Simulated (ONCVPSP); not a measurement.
# C: generating and testing an ONCV potential

Task: generate the file, and judge it by its errors in other configurations, its logarithmic derivatives, its ghosts and its cutoff.

The numbers are computed with ONCVPSP 4.0.1.1 (patched build) (PBE, scalar-relativistic, spin-unpolarised reference atom).

## Step 1: Settings

Typed settings, in words:

```json
{"element": "carbon (C, Z = 6)", "type": "optimised norm-conserving Vanderbilt (ONCV)", "frozen core": "[He]", "valence charge": "4", "reference configuration": "2s2 2p1.75 (charge +0.25)", "partial waves": "2s: rc 1.15 bohr, ncon 3, nbas 8, qcut 6 1/bohr, 2 projectors, debl 0.45 Ha; 2p: rc 3.10 bohr, ncon 4, nbas 8, qcut 3.9 1/bohr, 2 projectors, debl 1.2 Ha", "local potential": "polynomial inside 0.85 bohr (lpopt 4, dvloc0 3 Ha)", "core correction": "Teter function, fcfact 5.75, rcfact 1.4"}
```

## Step 2: Generation

Contents of C.dat:

```
# ATOM AND REFERENCE CONFIGURATION
# atsym  z   nc   nv     iexc    psfile
  C 6.00    1    2        4      upf
#
#   n    l    f
    1    0    2.00
    2    0    2.00
    2    1    1.75
#
# PSEUDOPOTENTIAL AND OPTIMIZATION
# lmax
    1
#
#   l,   rc,      ep,       ncon, nbas, qcut
    0    1.15    0.00    3    8    6.00
    1    3.10    0.00    4    8    3.90
#
# LOCAL POTENTIAL
# lloc, lpopt,  rc(5),   dvloc0
    4    4    0.85    3.00
#
# VANDERBILT-KLEINMAN-BYLANDER PROJECTORs
# l, nproj, debl
    0    2    0.45
    1    2    1.20
#
# MODEL CORE CHARGE
# icmod, fcfact, rcfact
    3    5.75    1.40
#
# LOG DERIVATIVE ANALYSIS
# epsh1, epsh2, depsh
   -2.00    5.00    0.02
#
# OUTPUT GRID
# rlmax, drl
    6.00    0.01
#
# TEST CONFIGURATIONS
# ncnf
    4
# nvcnf
#   n    l    f
    2
    2    0    2.00
    2    1    2.00
#
    2
    2    0    2.00
    2    1    1.00
#
    2
    2    0    2.00
    2    1    0.00
#
    2
    2    0    1.00
    2    1    0.00
#
```

On the command line:

```bash
oncvpsp.x < C.dat > C.out
```

The output, C.out (without the consistency checks and plot data):

```text
ONCVPSP  (Optimized Norm-Conservinng Vanderbilt PSeudopotential)
scalar-relativistic version 4.0.1.1, modified

#   n    l    f        energy (Ha)
    1    0    2.00    -1.0165253E+01
    2    0    2.00    -6.0486059E-01
    2    1    1.75    -2.8989646E-01

Reference configufation results
  iterations    25
  all-electron total energy (Ha)   -3.77044791D+01

Begin loop to  construct optimized pseudo wave functions
and semi-local pseudopoentials for all angular momenta

WARNING wellstate: negative energy specified for n= 3 l=  0
WARNING scattering state with energy  0.25000000
WARNING will be used for the first projector

   Wellstate for l =  0  n =  3
     eigenvalue =   0.2500
     asymptotic potential =   0.7500
     half-point radius =  4.7201

Calculating optimized projector #   1

 for l=   0

    Fraction of norm inside rc  0.309735
    Optimizing pswf for qcut=   6.01 a_B^-1,  ecut=  18.04 Ha
    Residual kinetic energy error=  5.05D-04 Ha

    Energy error per electron        Cutoff
         Ha          eV             Ha
         0.01000     0.27211       10.22
         0.00100     0.02721       16.30
         0.00010     0.00272       65.40
         0.00001     0.00027      182.22

Calculating optimized projector #   2

 for l=   0

    Fraction of norm inside rc  0.081007
    Optimizing pswf for qcut=   6.01 a_B^-1,  ecut=  18.04 Ha
    Residual kinetic energy error=  2.21D-04 Ha

    Energy error per electron        Cutoff
         Ha          eV             Ha
         0.01000     0.27211        7.34
         0.00100     0.02721       14.41
         0.00010     0.00272       21.15
         0.00001     0.00027      144.18

   Wellstate for l =  1  n =  4
     eigenvalue =   0.9101
     asymptotic potential =   1.4101
     half-point radius =  5.2564

Calculating optimized projector #   1

 for l=   1

    Fraction of norm inside rc  0.919445
    Optimizing pswf for qcut=   3.90 a_B^-1,  ecut=   7.59 Ha
    Residual kinetic energy error=  3.47D-05 Ha

    Energy error per electron        Cutoff
         Ha          eV             Ha
         0.01000     0.27211        4.73
         0.00100     0.02721        6.04
         0.00010     0.00272        7.25
         0.00001     0.00027       14.68

Calculating optimized projector #   2

 for l=   1

    Fraction of norm inside rc  0.371230
    Optimizing pswf for qcut=   3.90 a_B^-1,  ecut=   7.59 Ha
    Residual kinetic energy error=  1.22D-03 Ha

    Energy error per electron        Cutoff
         Ha          eV             Ha
         0.01000     0.27211        6.20
         0.00100     0.02721        7.82
         0.00010     0.00272       24.67
         0.00001     0.00027       29.66

Construct Vanderbilt / Kleinmman-Bylander projectors

B matrix Hermiticity error, ll=   0
   1   2    2.5416E-05

  Orthonormal projector coefficients  5.4938E+00  1.6068E+00

B matrix Hermiticity error, ll=   1
   1   2   -2.0713E-05

  Orthonormal projector coefficients -1.0014E+00 -6.1227E-01

Model core correction analysis
  based on d2Exc/dn_idn_j

d2excae - all-electron derivatives

   -5.284368D-02   -4.552376D-02
   -4.552831D-02   -4.279637D-02

d2excps - pseudofunction derivatives with no core correction

   -5.397711D-02   -4.494701D-02
   -4.494872D-02   -4.351098D-02

rms 2nd derivative error    7.848385E-04

rmatch, rhocmatch    0.6031    1.7533

Teter function model core charge with specified parameters

d2excps - pseudofunction derivatives with core correction

   -5.233872D-02   -4.506633D-02
   -4.506784D-02   -4.388496D-02

rms 2nd derivative error    6.821483E-04

Pseudoatom total energy   -5.165191

Diagnostic tests using Vanderbilt-Kleinman-Bylander pseudopotentials
  1 or more projectors used as specified by nproj input data

   l    rcore       rmatch      e in        delta e   norm test  slope test

   0   1.1507464   1.1856856  -0.6048606   0.0000620   1.0000556   0.9960519
   0   1.1507464   1.1856856   0.2500000   0.0002372   1.0000855   1.0000855

   1   3.1063074   3.2006216  -0.2898965  -0.0000002   1.0000152   1.0000161
   1   3.1063074   3.2006216   0.9101035   0.0000019   1.0000213   1.0000213

 Testing for bound ghosts
   n   l    E NL Schr. Eq   E Basis Diag.   E Cutoff

   1   0       -0.604799       -0.573625    196.70

   2   1       -0.289897       -0.289822     31.44

 Testing for highly-localized positive-energy ghosts
       l    <radius>/rc     E Basis Diag.   E Cutoff

Test configuration 0

   n   l     f        eae           eps        diff
   1   0  2.0000  -10.16525289
   2   0  2.0000   -0.60486059   -0.60479858    6.20D-05
   2   1  1.7500   -0.28989646   -0.28989666   -1.96D-07

    Total energies and differences
      AE_ref= -3.77044791D+01  AE_tst= -3.77044791D+01  dif=  0.00D+00
      PS_ref= -5.16519107D+00  PS_tst= -5.16519107D+00  dif=  1.78D-15
      PSP excitation error= -1.78D-15

Test configuration 1

   n   l     f        eae           eps        diff
   1   0  2.0000  -10.04653975
   2   0  2.0000   -0.50533470   -0.50572464   -3.90D-04
   2   1  2.0000   -0.19423794   -0.19664194   -2.40D-03

    Total energies and differences
      AE_ref= -3.77044791D+01  AE_tst= -3.77648101D+01  dif= -6.03D-02
      PS_ref= -5.16519107D+00  PS_tst= -5.22586515D+00  dif= -6.07D-02
      PSP excitation error=  3.43D-04

Test configuration 2

   n   l     f        eae           eps        diff
   1   0  2.0000  -10.59828850
   2   0  2.0000   -0.94660504   -0.93679146    9.81D-03
   2   1  1.0000   -0.62491307   -0.60387768    2.10D-02

    Total energies and differences
      AE_ref= -3.77044791D+01  AE_tst= -3.73656641D+01  dif=  3.39D-01
      PS_ref= -5.16519107D+00  PS_tst= -4.83283132D+00  dif=  3.32D-01
      PSP excitation error=  6.46D-03

Test configuration 3

   n   l     f        eae           eps        diff
   1   0  2.0000  -11.33875003
   2   0  2.0000   -1.48389780   -1.43574470    4.82D-02

    Total energies and differences
      AE_ref= -3.77044791D+01  AE_tst= -3.64779494D+01  dif=  1.23D+00
      PS_ref= -5.16519107D+00  PS_tst= -3.99644043D+00  dif=  1.17D+00
      PSP excitation error=  5.78D-02

Test configuration 4

   n   l     f        eae           eps        diff
   1   0  2.0000  -12.19649715
   2   0  1.0000   -2.06185373   -2.00043656    6.14D-02

    Total energies and differences
      AE_ref= -3.77044791D+01  AE_tst= -3.47068548D+01  dif=  3.00D+00
      PS_ref= -5.16519107D+00  PS_tst= -2.27985151D+00  dif=  2.89D+00
      PSP excitation error=  1.12D-01
```

Run time: 3.5 s. Hardware: 1 thread of Intel Xeon Platinum 8259CL at 2.50GHz, shared host.

The projector energies used in the s channel were -0.605, 0.250 Ha; the program set a typed value aside.

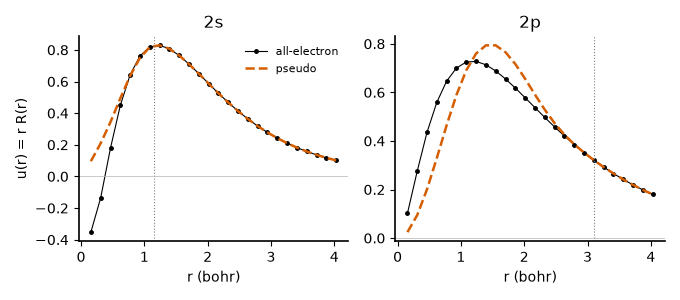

All-electron and pseudo partial waves (2s, 2p), with the matching radii dotted. The curves join 26 sampled radii.

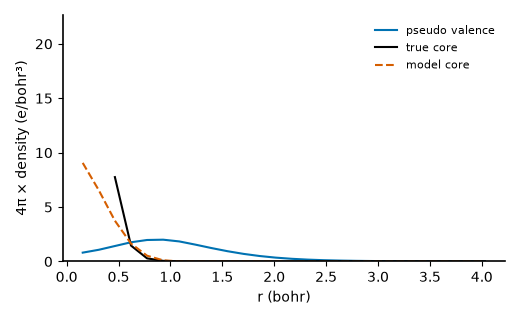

Valence density, true core and model core. The true core is left out near the nucleus, where the program caps it.

## Step 3: The configuration tests of the same run

Excitation and ionisation energies from 2s2 2p1.75, with the error of the potential.

| valence configuration | charge | ΔE all-electron (eV) | error AE − PS (meV) |
| --- | --- | --- | --- |
| 2s2 2p2 | 0 | -1.642 | +9.3 |
| 2s2 2p1 | +1 | 9.220 | +176 |
| 2s2 2p0 | +2 | 33.376 | +1573 |
| 2s1 2p0 | +3 | 81.562 | +3048 |

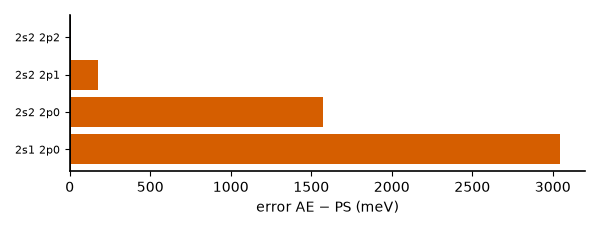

Error of the potential in each test configuration.

## Step 4: Scattering by logarithmic derivatives

Taken from the files of the generation run. The phase is arctan(r·R′/R) of the radial function R, unwrapped, with energies in Ha. A pole is an energy at which the radial function vanishes at the test radius. The pseudo phase is shifted by a multiple of π to meet the all-electron one at the reference energy. Levels narrower than the energy grid can be missing from the poles. The last column is the largest difference on the grid between −0.5 and +0.5 Ha.

```tsv
channel	radius (bohr)	reference (Ha)	poles AE	poles PS	window around the reference with phases within 0.05 rad (Ha)	largest difference near zero (rad)
s	1.16	-0.60	3.68	3.65	the whole range	0.000
p	3.14	-0.29	-0.21, 1.35, 3.94	-0.21, 1.35, 4.26	below 2.1	0.005
```

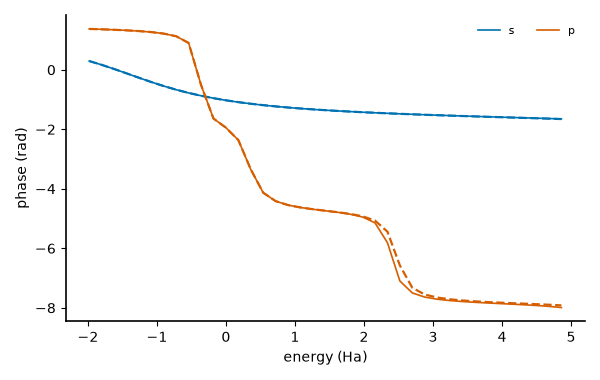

Phases by channel: all-electron solid, pseudo dashed.

## Step 5: Convergence and ghost test

Read off the output, the cutoffs (Ha) at which the residual kinetic energy of the hardest occupied pseudo-wave falls to 1 and 0.1 mHa per electron: 16 Ha and 65 Ha.

The program's own ghost test: no bound ghost flagged; no localised positive-energy state flagged.

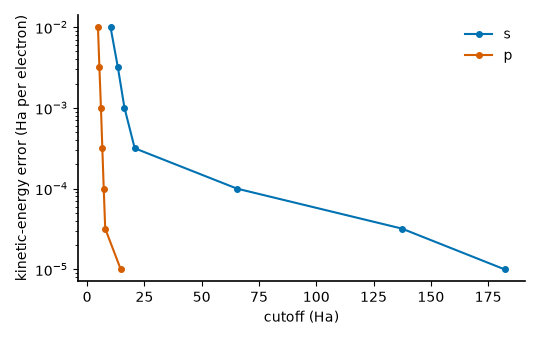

Convergence profile of the first projector's wave in each channel.

## Step 6: Summary of results

```
                                                quantity                   value
  cutoffs for 1 and 0.1 mHa per electron, occupied waves         16 Ha and 65 Ha
                                            bound ghosts              none found
                                          GHOST(+) flags      none at low energy
                            largest test error (AE − PS)  +3048 meV, for 2s1 2p0
largest phase difference near zero energy, channels read               0.005 rad
 rms error of d²Exc/dn², without and with the model core       0.78 and 0.68 mHa
                 projector energies reset by the program     s: -0.605, 0.250 Ha
```

By total energies transferability is poor: the largest error is 3048 meV on 81.6 eV, for 2s1 2p0. That test lies far up in energy; among those under 40 eV, nearer to bonding, the largest error is 1573 meV. By its cutoff, 16 Ha for the looser tolerance, it is soft on the atom. The tighter tolerance needs 65 Ha, and converged work needs a cutoff nearer that. At the looser tolerance the 2s wave is the slowest; 2p needs 6 Ha. No bound ghost shows below the valence levels. Near zero energy the phases of the channels with partial waves agree within 0.005 rad. These are tests on the free atom; a crystal test is still owed.
